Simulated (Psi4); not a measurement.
## Run report: Si$_{2}$NH$_{6}$, single-point calculation

- system: Si$_{2}$NH$_{6}$, multiplicity 2
- method: HF/def2-SVP, UHF (Psi4 1.11)

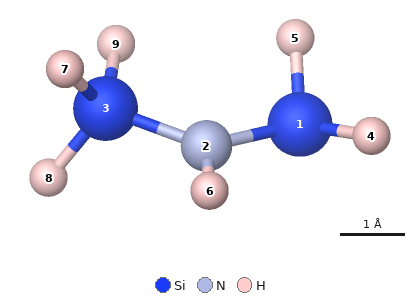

The structure as given in the input (ball-and-stick view, seen at a tilt; atoms are numbered from 1 in the order of the input). Bond lengths as drawn: H–N 1.01 Å, H–Si 1.48 to 1.49 Å and N–Si 1.71 to 1.73 Å.

### Input file (h6nsi2.py)
```python
import psi4

psi4.set_memory(1600000000)
psi4.set_num_threads(1)
psi4.set_output_file('h6nsi2.out', False)

with open('h6nsi2.xyz') as f:
    atoms = ''.join(f.readlines()[2:])
molecule = psi4.geometry('0 2\n' + atoms + 'symmetry c1')

psi4.set_options({
    'basis': 'def2-SVP',
    'reference': 'uhf',
})

e, wfn = psi4.energy("scf", return_wfn=True)
print(f'scf energy: {e:.10f} Eh')
```

### File h6nsi2.xyz
```
9
H6NSi2
Si    -0.375000     1.301800    -0.745900
N      0.514800    -0.094800    -0.335900
Si     0.194800    -1.236100     0.928700
H      0.517200     2.267200    -1.426700
H     -1.010100     1.839400     0.475900
H      1.264300    -0.336200    -0.970000
H      1.391500    -1.422100     1.791600
H     -0.186300    -2.569800     0.392000
H     -0.924400    -0.683300     1.730300
```

Launch command:
```bash
python h6nsi2.py
```

### Output
```
Psi4 1.11 release

   => Loading Basis Set <=

    Name: DEF2-SVP
    Role: ORBITAL
    Keyword: BASIS

         ---------------------------------------------------------
                                   SCF
                              UHF Reference
                        1 Threads,   1525 MiB Core
         ---------------------------------------------------------

  ==> Geometry <==

    Molecular point group: c1
    Full point group: C1

    Geometry (in Angstrom), charge = 0, multiplicity = 2:

       Center              X                  Y                   Z               Mass
    ------------   -----------------  -----------------  -----------------  -----------------
         SI          -0.417468541750     1.307079828423    -0.777730556166    27.976926534650
         N            0.472331458250    -0.089520171577    -0.367730556166    14.003074004430
         SI           0.152331458250    -1.230820171577     0.896869443834    27.976926534650
         H            0.474731458250     2.272479828423    -1.458530556166     1.007825032230
         H           -1.052568541750     1.844679828423     0.444069443834     1.007825032230
         H            1.221831458250    -0.330920171577    -1.001830556166     1.007825032230
         H            1.349031458250    -1.416820171577     1.759769443834     1.007825032230
         H           -0.228768541750    -2.564520171577     0.360169443834     1.007825032230
         H           -0.966868541750    -0.678020171577     1.698469443834     1.007825032230

  Running in c1 symmetry.

  Rotational constants: A =      0.93283  B =      0.10609  C =      0.09936 [cm^-1]
  Rotational constants: A =  27965.67117  B =   3180.60028  C =   2978.84379 [MHz]
  Nuclear repulsion =  148.252406528754221

  Charge       = 0
  Multiplicity = 2
  Electrons    = 41
  Nalpha       = 21
  Nbeta        = 20

  ==> Algorithm <==

  SCF Algorithm Type is DF.
  DIIS enabled.
  MOM disabled.
  Fractional occupation disabled.
  Guess Type is SAD.
  Energy threshold   = 1.00e-06
  Density threshold  = 1.00e-06
  Integral threshold = 1.00e-12

  ==> Primary Basis <==

  Basis Set: DEF2-SVP
    Blend: DEF2-SVP
    Number of shells: 40
    Number of basis functions: 80
    Number of Cartesian functions: 83
    Spherical Harmonics?: true
    Max angular momentum: 2

   => Loading Basis Set <=

    Name: (DEF2-SVP AUX)
    Role: JKFIT
    Keyword: DF_BASIS_SCF

  ==> Integral Setup <==

  DFHelper Memory: AOs need 0.023 GiB; user supplied 1.118 GiB.
  SCF_SUBTYPE=INCORE selected. In-core MEM_DF algorithm will be used.
  Using in-core AOs.

  ==> MemDFJK: Density-Fitted J/K Matrices <==

    J tasked:                   Yes
    K tasked:                   Yes
    wK tasked:                   No
    Memory [MiB]:              1144
    Algorithm:                 Core
    Schwarz Cutoff:           1E-12
    Mask sparsity (%):       2.5000
    Fitting Condition:        1E-10

   => Auxiliary Basis Set <=

  Basis Set: (DEF2-SVP AUX)
    Blend: DEF2-UNIVERSAL-JKFIT
    Number of shells: 137
    Number of basis functions: 441
    Number of Cartesian functions: 523
    Spherical Harmonics?: true
    Max angular momentum: 4

  Minimum eigenvalue in the overlap matrix is 1.0658659318E-02.
  Reciprocal condition number of the overlap matrix is 2.1423290347E-03.
    Using symmetric orthogonalization.

  ==> Pre-Iterations <==

  SCF Guess: Superposition of Atomic Densities via on-the-fly atomic UHF (no occupation information).

   -------------------------
    Irrep   Nso     Nmo
   -------------------------
     A         80      80
   -------------------------
    Total      80      80
   -------------------------

  ==> Iterations <==

                           Total Energy        Delta E     RMS |[F,P]|

   @DF-UHF iter SAD:  -634.86747556518458   -6.34867e+02   0.00000e+00
   @DF-UHF iter   1:  -635.48559336503001   -6.18118e-01   4.90149e-03 ADIIS/DIIS
   @DF-UHF iter   2:  -635.55405306087221   -6.84597e-02   2.84048e-03 ADIIS/DIIS
   @DF-UHF iter   3:  -635.57882829204243   -2.47752e-02   5.22420e-04 ADIIS/DIIS
   @DF-UHF iter   4:  -635.58081762969073   -1.98934e-03   9.00552e-05 DIIS
   @DF-UHF iter   5:  -635.58091648797927   -9.88583e-05   3.61119e-05 DIIS
   @DF-UHF iter   6:  -635.58093694822503   -2.04602e-05   1.28302e-05 DIIS
   @DF-UHF iter   7:  -635.58093981344041   -2.86522e-06   3.62825e-06 DIIS
   @DF-UHF iter   8:  -635.58094000522635   -1.91786e-07   1.25139e-06 DIIS
   @DF-UHF iter   9:  -635.58094002840937   -2.31830e-08   5.22862e-07 DIIS
  Energy and wave function converged.

  ==> Post-Iterations <==

   @Spin Contamination Metric:   3.855609507E-03
   @S^2 Expected:                7.500000000E-01
   @S^2 Observed:                7.538556095E-01
   @S   Expected:                5.000000000E-01
   @S   Observed:                5.000000000E-01

    Orbital Energies [Eh]
    ---------------------

    Alpha Occupied:

       1A    -68.771788     2A    -68.765488     3A    -15.543853
       4A     -6.139750     5A     -6.136639     6A     -4.251932
       7A     -4.250651     8A     -4.250277     9A     -4.249916
      10A     -4.244220    11A     -4.243627    12A     -1.134384
      13A     -0.740685    14A     -0.716138    15A     -0.606706
      16A     -0.537290    17A     -0.516559    18A     -0.489022
      19A     -0.475452    20A     -0.440934    21A     -0.297600

    Alpha Virtual:

      22A      0.134424    23A      0.182350    24A      0.196957
      25A      0.207257    26A      0.220551    27A      0.228652
      28A      0.245416    29A      0.272671    30A      0.312593
      31A      0.377015    32A      0.455213    33A      0.460999
      34A      0.494873    35A      0.528848    36A      0.545840
      37A      0.589320    38A      0.610959    39A      0.662445
      40A      0.680788    41A      0.706181    42A      0.720457
      43A      0.726700    44A      0.749913    45A      0.781153
      46A      0.837139    47A      0.884137    48A      0.967225
      49A      1.095105    50A      1.104481    51A      1.141446
      52A      1.161820    53A      1.177229    54A      1.188421
      55A      1.193361    56A      1.342796    57A      1.406126
      58A      1.637821    59A      1.670913    60A      1.736715
      61A      1.794592    62A      1.824525    63A      1.878795
      64A      1.912835    65A      1.948361    66A      1.978803
      67A      1.991605    68A      2.011525    69A      2.222539
      70A      2.287822    71A      2.326685    72A      2.427092
      73A      2.469368    74A      2.494398    75A      2.509625
      76A      2.655532    77A      2.882764    78A      2.980532
      79A      3.053725    80A      3.588156

    Beta Occupied:

       1A    -68.771852     2A    -68.760223     3A    -15.538994
       4A     -6.139843     5A     -6.128622     6A     -4.250822
       7A     -4.250364     8A     -4.249948     9A     -4.241086
      10A     -4.240421    11A     -4.232390    12A     -1.121496
      13A     -0.732630    14A     -0.695536    15A     -0.594317
      16A     -0.523811    17A     -0.503978    18A     -0.483254
      19A     -0.466861    20A     -0.409695

    Beta Virtual:

      21A      0.080567    22A      0.144277    23A      0.197821
      24A      0.202455    25A      0.217406    26A      0.227166
      27A      0.238730    28A      0.263407    29A      0.279448
      30A      0.329910    31A      0.380267    32A      0.457961
      33A      0.465104    34A      0.498402    35A      0.557232
      36A      0.587227    37A      0.603307    38A      0.629944
      39A      0.672288    40A      0.694625    41A      0.712558
      42A      0.734425    43A      0.743830    44A      0.770187
      45A      0.791393    46A      0.849692    47A      0.923938
      48A      0.971736    49A      1.100857    50A      1.111987
      51A      1.144826    52A      1.167384    53A      1.185265
      54A      1.193434    55A      1.200018    56A      1.349614
      57A      1.408516    58A      1.637895    59A      1.673910
      60A      1.746074    61A      1.799247    62A      1.827223
      63A      1.883231    64A      1.918405    65A      1.950530
      66A      1.985468    67A      1.992066    68A      2.012005
      69A      2.223308    70A      2.288318    71A      2.332685
      72A      2.431348    73A      2.470470    74A      2.500260
      75A      2.510287    76A      2.667635    77A      2.891482
      78A      2.990037    79A      3.057625    80A      3.591086

    Final Occupation by Irrep:
              A
    DOCC [    20 ]
    SOCC [     1 ]
    NA   [    21 ]
    NB   [    20 ]

  @DF-UHF Final Energy:  -635.58094002840937

   => Energetics <=

    Nuclear Repulsion Energy =            148.2524065287542214
    One-Electron Energy =               -1174.5276857987030326
    Two-Electron Energy =                 390.6943392415395238
    Total Energy =                       -635.5809400284093726

  UHF NO Occupations:
  HONO-2 :   19  A 1.9996798
  HONO-1 :   20  A 1.9985251
  HONO-0 :   21  A 1.0000000
  LUNO+0 :   22  A 0.0014749
  LUNO+1 :   23  A 0.0003202
  LUNO+2 :   24  A 0.0000559
  LUNO+3 :   25  A 0.0000385

Computation Completed

Properties will be evaluated at   0.000000,   0.000000,   0.000000 [a0]

Properties computed using the SCF density matrix

 Multipole Moments:

 ------------------------------------------------------------------------------------
     Multipole            Electronic (a.u.)      Nuclear  (a.u.)        Total (a.u.)
 ------------------------------------------------------------------------------------

 L = 1.  Multiply by 2.5417464519 to convert [e a0] to [Debye]
 Dipole X            :         -0.4578352            0.7403754            0.2825402
 Dipole Y            :          0.6433360           -0.8166017           -0.1732657
 Dipole Z            :         -1.8883147            1.6930948           -0.1952199
 Magnitude           :                                                    0.3846567

 ------------------------------------------------------------------------------------

	total time  =          1 seconds =       0.02 minutes
```

### Summary

| quantity | value |
| --- | --- |
| outcome | converged |
| total energy | −635.580940 hartree |
| basis functions | 80 |
| ⟨S²⟩ | 0.754 |
| dipole moment | 0.98 D |
| hardware | 1 thread of AMD EPYC (Zen 5), 32 GiB of memory available, shared host |
| wall time | 1.3 s |
| peak memory | 0.21 GiB |
